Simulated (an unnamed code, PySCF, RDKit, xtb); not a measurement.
# Which structure has the formula C3FO−?

Only the formula C3FO− is given (charge -1). Aim: find the structure of lowest free energy at 200 K, then its properties.

Plan: many cheap relaxations first (GFN2-xTB), then density-functional screening, relaxation at BLYP-D3(BJ)/def2-SVPD, vibrations and a final energy. The numbers are computed, not measured.

4 further runs of the same task are left out: 4 set aside as unsound or not needed.

## Step 1: Candidates

All bonding patterns within simple valence rules are listed by program: one Lewis structure each, at most two rings and one unusual centre or charged pair. O–O, O–halogen and N–halogen bonds and N–N–N chains are not drawn. That gives 4 candidates.

| label | SMILES | spin |
| --- | --- | --- |
| c053 | [C-]#CC(=O)F | singlet |
| c160 | F[C@]12[C-]=C1O2 | singlet |
| c620 | O=[C-]C#CF | singlet |
| c735 | Fc1c2o[c-]1-2 | singlet |

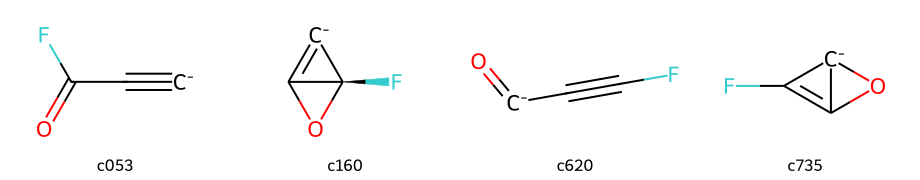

Structural formulas of the candidates.

Candidates are built by distance geometry, with a force field where one applies, in up to four conformers (letters a to d). 6 starts with atoms placed at random are added, to find patterns that the rules miss.

## Step 2: First filter: tight binding

All 10 starts are relaxed the same way. One of them, c620a (enumerated, embedded by distance geometry and MMFF94), in full:

Input file start.xyz:

```xyz
5
c620a
C     -0.507025     1.851151     3.469673
C      0.317084     2.445322     2.317403
C      1.043771     2.854529     1.446812
F      1.784623     3.397398     0.394264
O     -1.200175     1.448938     4.319103
```

Started as:

```bash
xtb start.xyz --gfn 2 --opt --chrg -1
```

The program printed (excerpt; [...] marks lines left out):

```text
* xtb version 6.7.1
[...]
          :  # basis functions                  20          :
[...]
          :  # electrons                        26          :
[...]
          :  Hamiltonian                  GFN2-xTB          :
[...]
          :  net charge                         -1          :
          :  unpaired electrons                  0          :
[...]
   *** convergence criteria satisfied after 11 iterations ***
[...]
   *** GEOMETRY OPTIMIZATION CONVERGED AFTER 21 ITERATIONS ***
[...]
   *** convergence criteria satisfied after 3 iterations ***
[...]
         ::                     SUMMARY                     ::
         :::::::::::::::::::::::::::::::::::::::::::::::::::::
         :: total energy             -15.301459244811 Eh    ::
         :: gradient norm              0.000806302032 Eh/a0 ::
         :: HOMO-LUMO gap              1.694816129844 eV    ::
         ::.................................................::
         :: SCC energy               -15.467974722018 Eh    ::
         :: -> isotropic ES            0.153728616668 Eh    ::
         :: -> anisotropic ES          0.005763063078 Eh    ::
         :: -> anisotropic XC          0.003463957517 Eh    ::
         :: -> dispersion             -0.002490906109 Eh    ::
         :: repulsion energy           0.166515477208 Eh    ::
         :: add. restraining           0.000000000000 Eh    ::
         :: total charge              -1.000000000000 e     ::
         :::::::::::::::::::::::::::::::::::::::::::::::::::::
[...]
        13        2.0000           -0.1315251              -3.5790 (HOMO)
        14                         -0.0692418              -1.8842 (LUMO)
[...]
     #   Z          covCN         q      C6AA      α(0)
     1   6          1.837     0.146    27.603     8.488
     2   6          1.964    -0.173    36.021     9.692
     3   6          1.754    -0.127    34.845     9.546
     4   9          0.775    -0.368    13.126     4.279
     5   8          0.856    -0.479    23.323     6.475
[...]
     #   Z sym  total        # sym  WBO       # sym  WBO       # sym  WBO
 ---------------------------------------------------------------------------
     1   6      3.900 --     2      2.024     5      1.670     3      0.153
     2   6      3.939 --     1      2.024     3      1.645     5      0.241
     3   6      2.801 --     2      1.645     4      0.852     1      0.153
                             5      0.151
     4   9      0.963 --     3      0.852
     5   8      2.092 --     1      1.670     2      0.241     3      0.151
 ---------------------------------------------------------------------------
[...]
molecular dipole:
                 x           y           z       tot (Debye)
 q only:       -0.276      -4.733      -4.370
   full:       -0.720      -4.625      -4.322      16.193
molecular quadrupole (traceless):
[...]
          | TOTAL ENERGY              -15.301459244811 Eh   |
          | GRADIENT NORM               0.000806302032 Eh/α |
          | HOMO-LUMO GAP               1.694816129844 eV   |
           -------------------------------------------------
[...]
```

## Step 3: The minima found

10 of the 10 relaxations converged; 3 ended on a minimum already found. 7 distinct structures remain:

| label | start | SMILES after | spin | energy (kcal/mol) |
| --- | --- | --- | --- | --- |
| c053a | drawn | [C-]#CC(=O)F | singlet | 0.0 |
| c129 | random and drawn | [O][C][C][C][F] ‡ | singlet | 8.8 |
| c735a | drawn | [F][C]1[C][O][C]1 ‡ | singlet | 58.7 |
| c860 | random | [C][C]1[O][C]1[F] ‡ | singlet | 60.8 |
| c693 | random | [F][C][C]1[C][O]1 ‡ | singlet | 69.2 |
| c160a | drawn | F[C@]12[C-]=C1O2 | singlet | 70.0 |
| c867 | random | [O][F][C]1[C][C]1 ‡ | singlet | 196.3 |

‡ marks the bonded skeleton alone, with all bonds drawn single: no Lewis structure was assigned that passes a check against the bond lengths.

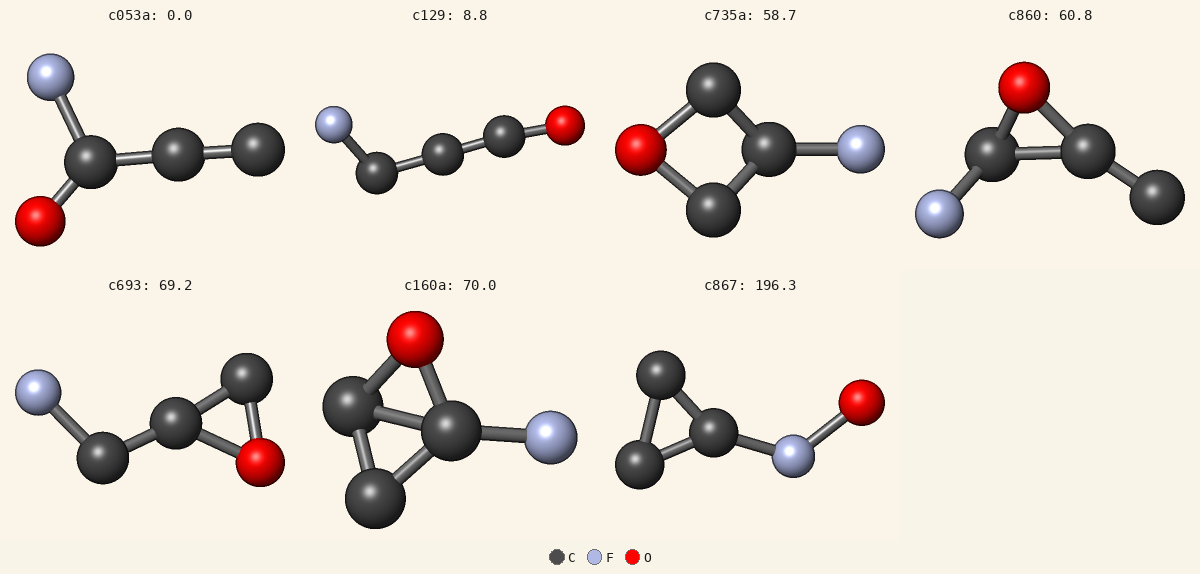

The 7 lowest minima that did not fall apart, with their GFN2-xTB energies in kcal/mol.

## Step 4: Single points on the low minima

A choice of the minima (the low ones first, few conformers of a pattern, up to a cap) and the lowest that fell apart get a single point at r2SCAN-D4/def2-SVPD on the tight-binding geometry, and one at HF/STO-3G for comparison. The lowest singlets are also tried as triplets at the same geometry (label ending in t). The first, c053a:

Input file input.yaml:

```yaml
crystal:
  periodic: [false, false, false]
  atoms:
    - {symbol: C, position_ang: [-0.347967, 0.911585, 3.741501]}
    - {symbol: C, position_ang: [-0.014498, 1.812357, 2.946491]}
    - {symbol: C, position_ang: [0.330151, 2.824288, 2.085472]}
    - {symbol: F, position_ang: [1.451035, 2.430632, 1.196122]}
    - {symbol: O, position_ang: [-0.064235, 3.945054, 1.889437]}
basis:
  gaussian: {orbitals: def2-SVPD}
total_charge: -1
hamiltonian: {xc: {name: r2SCAN}, dispersion: d4}
scf: {lower_state_search: off}
```

Started as:

```bash
dft run input.yaml --threads 2 --pin off --max-ram 4350MiB --events-out events.jsonl --progress --plain --runs-dir runs
```

The program printed (excerpt; [...] marks lines left out):

```text
Warning: RAYON_NUM_THREADS=2 ignored (pool sized by the plan → 2); use --threads N
Functional definition: r2SCAN
  name "r2SCAN"
[...]
877 factors; their error is unknown
[...]
mean field -7863.88158269 eV, -288.9923178335 hartree, gradient 3.1e-6 eV, S^2 0.000000; 0 other end points of the search recorded, 0 dependent functions left out
reference -7863.88159604 eV, -288.9923183239 hartree; 18, 18 occupied and 88, 88 virtual orbitals, 877 factors
Total energy: -7863.90630703 eV, -288.9932264363 hartree
Checks for a lower state left out: stability, starts, cluster_reference, orbital_swaps, neighbouring_geometries, increment
```

Wall time 1.3 s (2 threads of Arm Neoverse V1, shared host).

Relative energies in kcal/mol, each column from its lowest structure that stays in one piece:

| label | SMILES | spin | GFN2-xTB | HF/STO-3G | r2SCAN-D4/def2-SVPD |
| --- | --- | --- | --- | --- | --- |
| c053a | [C-]#CC(=O)F | singlet | 0.0 | 0.0 | 0.0 |
| c129 | [O][C][C][C][F] ‡ | singlet | 8.8 | 23.1 | 21.8 |
| c129t | [O][C][C][C][F] ‡ | triplet | – | – | 48.9 |
| c053at | [C-]#CC(=O)F | triplet | – | – | 75.4 |
| c735a | [F][C]1[C][O][C]1 ‡ | singlet | 58.7 | 46.6 | 92.0 |
| c860 | [C][C]1[O][C]1[F] ‡ | singlet | 60.8 | 60.2 | 95.2 |
| c735at | [F][C]1[C][O][C]1 ‡ | triplet | – | – | 137.0 |

‡ marks the bonded skeleton alone, with all bonds drawn single: no Lewis structure was assigned that passes a check against the bond lengths.

## Step 5: Refinement at BLYP-D3(BJ)/def2-SVPD

3 candidates are relaxed at BLYP-D3(BJ)/def2-SVPD (chosen among the lowest in one piece, with other spins of them). The first, c053a:

input.yaml: that of step 4 with these lines changed.

```diff
@@ -1 +1,3 @@
+basis:
+  gaussian: {orbitals: def2-SVPD}
 crystal:
@@ -8,6 +10,5 @@
     - {symbol: O, position_ang: [-0.064235, 3.945054, 1.889437]}
-basis:
-  gaussian: {orbitals: def2-SVPD}
 total_charge: -1
-hamiltonian: {xc: {name: r2SCAN}, dispersion: d4}
+hamiltonian: {xc: {name: BLYP}, dispersion: d3bj}
 scf: {lower_state_search: off}
+relax: {f_tol: 0.003}
```

Started as:

```bash
dft run input.yaml --threads 2 --pin off --max-ram 4350MiB --events-out events.jsonl --progress --plain --runs-dir runs
```

The program printed (excerpt; [...] marks lines left out):

```text
Warning: RAYON_NUM_THREADS=2 ignored (pool sized by the plan → 2); use --threads N
[...]
Functional definition: BLYP
  name "BLYP"
[...]
877 factors; their error is unknown
[...]
mean field -7866.96600284 eV, -289.1056681835 hartree, gradient 2.0e-6 eV, S^2 0.000000; 0 other end points of the search recorded, 0 dependent functions left out
[...]
reference -7866.96632012 eV, -289.1056798431 hartree; 18, 18 occupied and 88, 88 virtual orbitals, 877 factors
relax step   1: F+E_penalty+E_count = -7867.15021314 eV  Δ(F+E_penalty+E_count) = +0.000e0 eV  max|allowed force component| = 1.120e0 eV/Å  Δτ_max = 0.0000 Å  (20 SCF iters, accepted)
[...]
relax step   6: F+E_penalty+E_count = -7867.18878401 eV  Δ(F+E_penalty+E_count) = -7.725e-6 eV  max|allowed force component| = 3.931e-3 eV/Å  Δτ_max = 0.0009 Å  (25 SCF iters, accepted)
[...]
relax step   7: F+E_penalty+E_count = -7867.18878480 eV  Δ(F+E_penalty+E_count) = -7.864e-7 eV  max|allowed force component| = 4.931e-4 eV/Å  Δτ_max = 0.0003 Å  (14 SCF iters, accepted)
Total energy: -7867.18910493 eV, -289.1138670337 hartree
Atom 0 at    -0.357785     0.894753     3.758925 Å, force     0.000290    -0.000216    -0.000229 eV/Å
Atom 1 at    -0.011551     1.803844     2.949010 Å, force    -0.000354    -0.000069     0.000493 eV/Å
Atom 2 at     0.344475     2.831012     2.068381 Å, force    -0.000054     0.000085    -0.000048 eV/Å
Atom 3 at     1.448856     2.433035     1.196685 Å, force    -0.000086    -0.000018     0.000093 eV/Å
Atom 4 at    -0.069509     3.961271     1.886022 Å, force     0.000204     0.000217    -0.000309 eV/Å
Dipole moment:     0.350646     0.592210    -0.649713 e Å
Checks for a lower state left out: stability, starts, cluster_reference, orbital_swaps, neighbouring_geometries, increment
```

It took 5.7 s on 2 threads of Arm Neoverse V1, shared host.

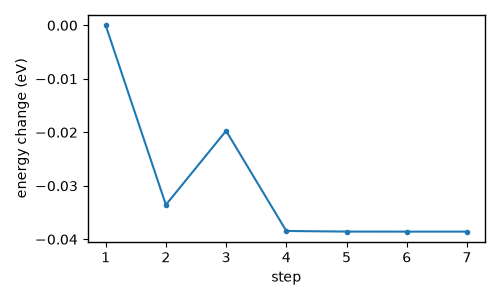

Energy along the run, all evaluated steps.

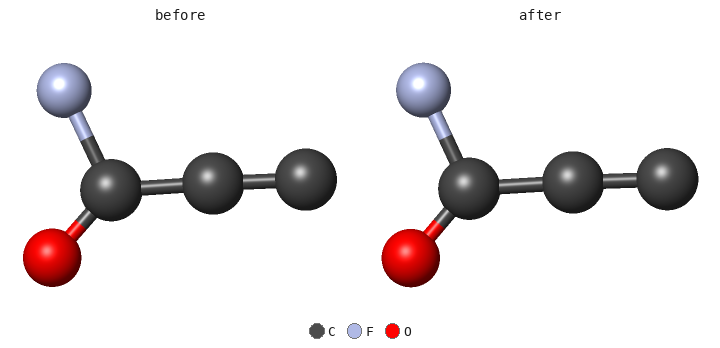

Before and after, at one scale.

After the run. Bond lengths: C1–C2 1.266 Å, C2–C3 1.399 Å, C3–F4 1.462 Å, C3–O5 1.217 Å. Angles: C1–C2–C3 178.5°, C2–C3–F4 111.6°, C2–C3–O5 133.6°, F4–C3–O5 114.8°.

## Step 6: Ranking at BLYP-D3(BJ)/def2-SVPD

| label | spin | r2SCAN-D4/def2-SVPD (kcal/mol) | BLYP-D3(BJ)/def2-SVPD, relaxed (kcal/mol) | time |
| --- | --- | --- | --- | --- |
| c053a | singlet | 0.0 | 0.0 | 5.7 s |
| c129 | singlet | 21.8 | 17.8 | 8.4 s |
| c129t | triplet | 48.9 | 44.2 | 45 s |

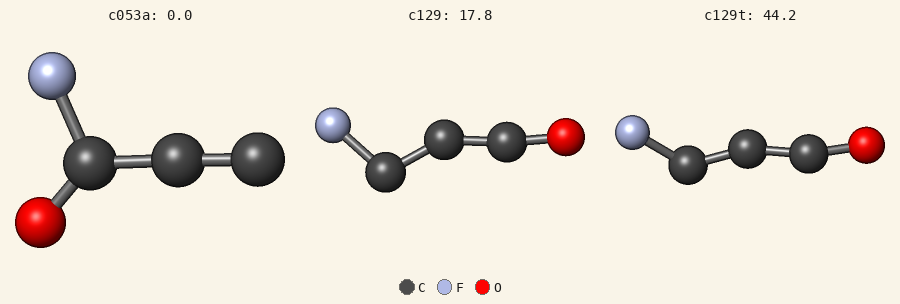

The relaxed structures, with energies at BLYP-D3(BJ)/def2-SVPD in kcal/mol.

## Step 7: Vibrations and thermal terms

The lowest few in one piece go on as finalists. Harmonic vibrations at BLYP-D3(BJ)/def2-SVPD test each finalist and give the zero-point energy and the thermal terms. The first, c053a:

Input file input.yaml:

```yaml
crystal:
  periodic: [false, false, false]
  atoms:
    - symbol: C
      position_ang: [-0.357785, 0.894753, 3.758925]
    - symbol: C
      position_ang: [-0.011551, 1.803844, 2.949010]
    - symbol: C
      position_ang: [0.344475, 2.831012, 2.068381]
    - symbol: F
      position_ang: [1.448856, 2.433035, 1.196685]
    - symbol: O
      position_ang: [-0.069509, 3.961271, 1.886022]
basis:
  gaussian: {orbitals: def2-SVPD}
phonons: {}
total_charge: -1
hamiltonian: {xc: {name: BLYP}, dispersion: d3bj}
scf: {lower_state_search: "off"}
```

Started as:

```bash
dft run input.yaml --threads 2 --pin off --max-ram 4350MiB --events-out events.jsonl --progress --plain --runs-dir runs
```

The program printed (excerpt; [...] marks lines left out):

```text
Warning: RAYON_NUM_THREADS=2 ignored (pool sized by the plan → 2); use --threads N
[... 2 set-up lines as earlier in the session ...]
[...]
877 factors; their error is unknown
[...]
mean field -7867.00579771 eV, -289.1071306177 hartree, gradient 2.3e-6 eV, S^2 0.000000; 0 other end points of the search recorded, 0 dependent functions left out
[...]
reference -7867.00611777 eV, -289.1071423796 hartree; 18, 18 occupied and 88, 88 virtual orbitals, 877 factors
[...]
877 factors; their error is unknown
mean field -7867.00575870 eV, -289.1071291843 hartree, gradient 1.5e-6 eV, S^2 0.000000; 0 other end points of the search recorded, 0 dependent functions left out
[...]
reference -7867.00607867 eV, -289.1071409428 hartree; 18, 18 occupied and 88, 88 virtual orbitals, 877 factors
[...]
877 factors; their error is unknown
[...]
mean field -7867.00579277 eV, -289.1071304364 hartree, gradient 1.5e-6 eV, S^2 0.000000; 0 other end points of the search recorded, 0 dependent functions left out
[...]
reference -7867.00611282 eV, -289.1071421980 hartree; 18, 18 occupied and 88, 88 virtual orbitals, 877 factors
Total energy: -7867.18910364 eV, -289.1138669865 hartree
Atom 0 at    -0.357785     0.894753     3.758925 Å, force     0.000285    -0.000232    -0.000216 eV/Å
Atom 1 at    -0.011551     1.803844     2.949010 Å, force    -0.000345    -0.000056     0.000476 eV/Å
Atom 2 at     0.344475     2.831012     2.068381 Å, force    -0.000057     0.000120    -0.000059 eV/Å
Atom 3 at     1.448856     2.433035     1.196685 Å, force    -0.000085    -0.000031     0.000098 eV/Å
Atom 4 at    -0.069509     3.961271     1.886022 Å, force     0.000202     0.000199    -0.000300 eV/Å
Dipole moment:     0.350644     0.592211    -0.649711 e Å
Vibrations: 187.80 195.05 504.08 549.77 673.16 694.60 1004.13 1721.90 2031.84 cm⁻¹, zero-point energy 0.468805 eV
Checks for a lower state left out: stability, starts, cluster_reference, orbital_swaps, neighbouring_geometries, increment
```

Wall time 23 s (2 threads of Arm Neoverse V1, shared host).

## Step 8: Thermal terms of the finalists

At 200 K and 1 atm, ideal gas, rigid rotor and harmonic oscillator:

| label | SMILES | spin | point group | lowest mode (cm⁻¹) | zero-point (kcal/mol) | G − E (kcal/mol) |
| --- | --- | --- | --- | --- | --- | --- |
| c053a | [C-]#CC(=O)F | singlet | Cs | 188 | 10.8 | 0.0 |
| c129 | [O][C][C][C][F] ‡ | singlet | Cs | 129 | 10.1 | -0.7 |
| c129t | [O][C][C][C][F] ‡ | triplet | C1 | 124 | 9.6 | -2.0 |

Chiral structures get −RT ln 2 for their mirror image.

‡ marks the bonded skeleton alone, with all bonds drawn single: no Lewis structure was assigned that passes a check against the bond lengths.

## Step 9: Energies at the top level

Single points at CCSD(T)/def2-SVPD + MP2/def2-TZVPPD - MP2/def2-SVPD on the refined geometries decide the order.

c053a, CCSD(T)/def2-SVPD:

input.yaml: that of step 7 with these lines changed.

```diff
@@ -14,6 +14,7 @@
 basis:
-  gaussian: {orbitals: def2-SVPD}
-phonons: {}
+  gaussian:
+    orbitals: def2-SVPD
 total_charge: -1
-hamiltonian: {xc: {name: BLYP}, dispersion: d3bj}
-scf: {lower_state_search: "off"}
+correlation:
+  method: ccsd_t
+  frozen_orbitals: {O: 1, F: 1, C: 1}
```

Started as:

```bash
dft run input.yaml --threads 2 --pin off --max-ram 4350MiB --events-out events.jsonl --progress --plain --runs-dir runs
```

The program printed (excerpt; [...] marks lines left out):

```text
Warning: RAYON_NUM_THREADS=2 ignored (pool sized by the plan → 2); use --threads N
Functional definition: HF
  name "HF"
[...]
1052 factors; integrals over basis functions are off by at most 7.6e-4 eV
[...]
mean field -7826.55295635 eV, -287.6205161178 hartree, gradient 2.5e-6 eV, S^2 0.000000; 1 other end points of the search recorded, 0 dependent functions left out
5 core orbitals not correlated: weight in the atoms' cores, before any rotation towards them, 1.000 or more for the frozen orbitals, at most 0.000 for the correlated occupied ones
reference -7826.55295635 eV, -287.6205161178 hartree; 13, 13 occupied and 88, 88 virtual orbitals, 1052 factors
second order -21.17146698 eV of doubles, -0.00000000 eV of singles
cycle   1  -20.43202782 eV  change    7.4e-1 eV  update   1.5e-1
[...]
cycle  12  -21.31156149 eV  change   -1.7e-5 eV  update   7.3e-6
perturbative correction -0.98888921 eV, -0.0363410083 hartree
Total energy: -7848.85340706 eV, -288.4400425654 hartree
```

Run time: 9.3 s. Hardware: 2 threads of Arm Neoverse V1, shared host; peak memory 0.51 GiB.

## Step 10: c053a at MP2/def2-TZVPPD

Input file input.yaml:

```yaml
crystal:
  periodic: [false, false, false]
  atoms:
    - {symbol: C, position_ang: [-0.357785, 0.894753, 3.758925]}
    - {symbol: C, position_ang: [-0.011551, 1.803844, 2.949010]}
    - {symbol: C, position_ang: [0.344475, 2.831012, 2.068381]}
    - {symbol: F, position_ang: [1.448856, 2.433035, 1.196685]}
    - {symbol: O, position_ang: [-0.069509, 3.961271, 1.886022]}
basis:
  gaussian:
    orbitals: def2-TZVPPD.json
total_charge: -1
correlation:
  method: mp2
  frozen_orbitals: {O: 1, F: 1, C: 1}
```

The basis set def2-TZVPPD is read from a file made from the Basis Set Exchange's data (not shown).

Started as:

```bash
dft run input.yaml --threads 2 --pin off --max-ram 4350MiB --events-out events.jsonl --progress --plain --runs-dir runs
```

The program printed:

```text
Warning: RAYON_NUM_THREADS=2 ignored (pool sized by the plan → 2); use --threads N
[... 2 set-up lines as earlier in the session ...]
  exchange = exact_x
  correlation = 0
1203 factors; integrals over basis functions are off by at most 6.3e-4 eV
mean field evaluation 1: about -7830.1604 eV, gradient 4.6e1 eV
mean field evaluation 2: about -7830.3362 eV, gradient 4.6e1 eV
mean field evaluation 4: about -7835.5086 eV, gradient 4.8e0 eV
mean field evaluation 8: about -7835.6162 eV, gradient 5.6e-1 eV
mean field evaluation 16: about -7835.6192 eV, gradient 5.9e-6 eV
mean field -7835.61918213 eV, -287.9536937700 hartree, gradient 5.9e-6 eV, S^2 0.000000; 1 other end points of the search recorded, 0 dependent functions left out
5 core orbitals not correlated: weight in the atoms' cores, before any rotation towards them, 1.000 or more for the frozen orbitals, at most 0.000 for the correlated occupied ones
reference -7835.61918213 eV, -287.9536937700 hartree; 13, 13 occupied and 173, 173 virtual orbitals, 1203 factors
second order -25.55226454 eV of doubles, -0.00000000 eV of singles
Total energy: -7861.17144667 eV, -288.8927221719 hartree
```

It took 4.2 s on 2 threads of Arm Neoverse V1, shared host.

## Step 11: c129 at CCSD(T)/def2-SVPD

Input file input.yaml:

```yaml
crystal:
  periodic: [false, false, false]
  atoms:
    - {symbol: C, position_ang: [0.094853, -0.552014, 0.240583]}
    - {symbol: C, position_ang: [1.226070, 0.080884, 0.689913]}
    - {symbol: C, position_ang: [-0.833767, -0.643554, -0.649915]}
    - {symbol: F, position_ang: [1.665044, -0.554901, 1.938120]}
    - {symbol: O, position_ang: [-1.761869, -0.843136, -1.408470]}
basis:
  gaussian:
    orbitals: def2-SVPD
total_charge: -1
correlation:
  method: ccsd_t
  frozen_orbitals: {O: 1, F: 1, C: 1}
```

Started as:

```bash
dft run input.yaml --threads 2 --pin off --max-ram 4350MiB --events-out events.jsonl --progress --plain --runs-dir runs
```

The program printed (excerpt; [...] marks lines left out):

```text
Warning: RAYON_NUM_THREADS=2 ignored (pool sized by the plan → 2); use --threads N
[... 2 set-up lines as earlier in the session ...]
[...]
1051 factors; integrals over basis functions are off by at most 9.7e-4 eV
[...]
mean field -7825.35957562 eV, -287.5766601847 hartree, gradient 1.9e-6 eV, S^2 0.000000; 0 other end points of the search recorded, 0 dependent functions left out; unrestricted orbitals would lower it
5 core orbitals not correlated: weight in the atoms' cores, before any rotation towards them, 1.000 or more for the frozen orbitals, at most 0.000 for the correlated occupied ones
reference -7825.35957562 eV, -287.5766601847 hartree; 13, 13 occupied and 88, 88 virtual orbitals, 1051 factors
second order -21.22986610 eV of doubles, -0.00000000 eV of singles
cycle   1  -20.42139815 eV  change    8.1e-1 eV  update   1.7e-1
[...]
cycle  12  -21.36779826 eV  change   -2.2e-5 eV  update   1.6e-5
perturbative correction -1.05180288 eV, -0.0386530430 hartree
Total energy: -7847.77917676 eV, -288.4005653300 hartree
```

It took 9.3 s on 2 threads of Arm Neoverse V1, shared host; peak memory 0.51 GiB.

For c129 the log finds that unrestricted Hartree-Fock orbitals lie lower, a sign to watch the closed-shell reference there.

(Part 1 of 2 ends here.)
